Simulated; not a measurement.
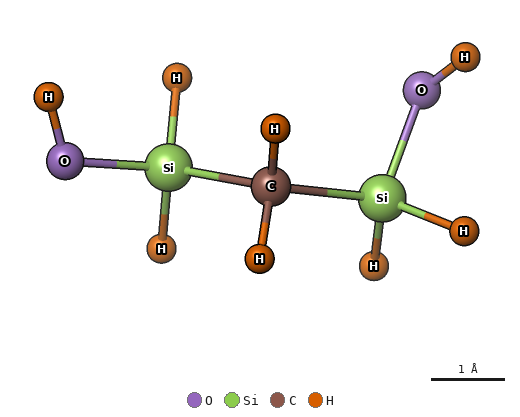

Starting structure of CH₈O₂Si₂ (coarse preliminary run). A ball-and-stick model, seen at a tilt.

The start comes from a force field.

Theory: RKS PBE-D4/def2-SVP.

Input
```yaml
crystal:
  periodic: [false, false, false]
  atoms:
    - {symbol: O, position_ang: [-2.181400, 0.653700, 0.983700]}
    - {symbol: Si, position_ang: [-1.462800, -0.651100, 0.171500]}
    - {symbol: C, position_ang: [0.026100, -0.145300, -0.806700]}
    - {symbol: Si, position_ang: [1.414300, 0.117200, 0.362900]}
    - {symbol: O, position_ang: [2.806600, 0.501700, -0.400900]}
    - {symbol: H, position_ang: [-2.844300, 1.112400, 0.492100]}
    - {symbol: H, position_ang: [-2.543100, -1.109600, -0.750400]}
    - {symbol: H, position_ang: [-1.216300, -1.718500, 1.116100]}
    - {symbol: H, position_ang: [0.296200, -1.017400, -1.539100]}
    - {symbol: H, position_ang: [-0.146500, 0.747600, -1.461900]}
    - {symbol: H, position_ang: [1.664500, -1.114700, 1.157500]}
    - {symbol: H, position_ang: [1.153800, 1.207800, 1.277300]}
    - {symbol: H, position_ang: [2.918300, 1.454900, -0.636900]}
basis:
  gaussian: {orbitals: def2-SVP}
hamiltonian: {xc: pbe, dispersion: d4}
relax: {f_tol: 0.03, max_steps: 200}
```

Run as
```bash
dft run in.yaml --threads 4 --pin off --events-out ev --progress --plain --max-ram 10444MiB
```

Q: Predict the outcome.

A: The atom that moves furthest after the best rigid fit is H6 (0.97 Å). Largest moves by element: H 0.97 Å, O 0.63 Å, Si 0.32 Å, C 0.08 Å. Some distances before and after: Si4–H12 1.447 → 1.510 Å, C3–H9 1.170 → 1.112 Å, C3–Si4 1.834 → 1.892 Å, Si4–O5 1.634 → 1.687 Å. Bond angles that change, for instance: O1–Si2–H7 103.0° → 111.3°, O5–Si4–H12 105.8° → 110.8°, O1–Si2–H8 109.1° → 104.5°. Among other motions, groups turn about Si2–C3 by about 35°, O1–Si2 by about 30°. After 17 accepted moves (20 points after the start) the energy has fallen by 0.410 eV. The largest force component goes from 1.7 to 0.022 eV/Å. The line search rejected the trial steps at points 8, 9, 18 of the run, counted from 0. The forces were under the threshold at step 14 (counted from 0), but the run went on from there.

The structure at the end:

```xyz
13

O    -1.9366    0.1821    1.3268
Si   -1.5883   -0.7710   -0.0244
C     0.0300   -0.2252   -0.8339
Si    1.2897    0.4013    0.4312
O     2.8606    0.4535   -0.1815
H    -2.1250    1.1172    1.1378
H    -2.7187   -0.7357   -1.0264
H    -1.4503   -2.1596    0.5220
H     0.4625   -1.0932   -1.3789
H    -0.1682    0.5676   -1.5879
H     1.3772   -0.5433    1.5891
H     0.8541    1.7674    0.9057
H     2.9986    1.0777   -0.9144
```

After the run, drawn alike:

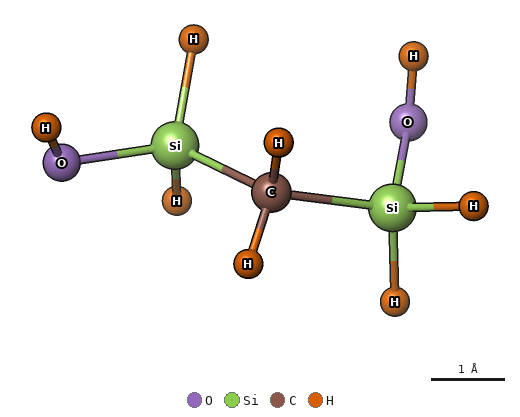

The run behind this (13 atoms in its input) took 27 s of wall time on 4 threads of Arm Neoverse V2. The host was shared, and the program was a development build.
